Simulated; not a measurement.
# Electrostatic potential of Y(0001)

A slab of Y(0001) between vacuum on both sides (PBE, 18 × 18 k-points in the plane). The curve is the electrostatic potential energy of an electron, averaged over planes parallel to the surface; zero is the Fermi level.

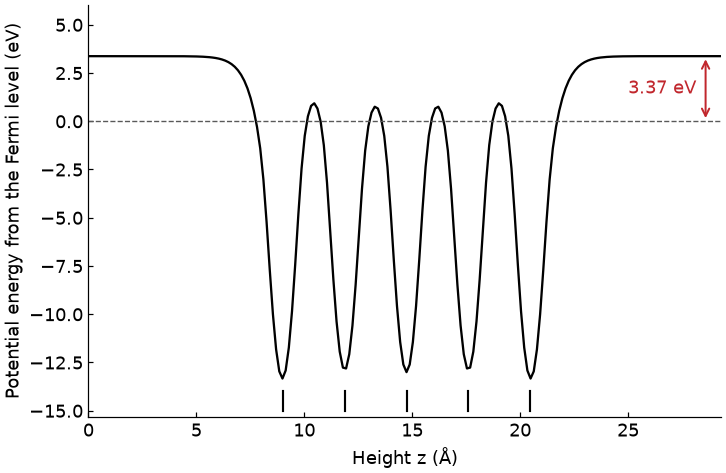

Away from the slab the potential is flat, and its height above the Fermi level is the work function: 3.37 eV on both faces. The ticks at the foot mark the five atomic layers, 11.5 Å from the first to the last. Near the atoms the curve depends on how their cores are smoothed; only its flat parts count here. With so few layers the work function can still change by about a tenth of an eV as the slab grows.

Unless a measurement is named, the values are calculated.

Run time: 35 s on 2 threads of Arm Neoverse V1, shared host (SCF, PBE, Y, 5 atoms, k-mesh 18×18×1, cutoff 420 eV).
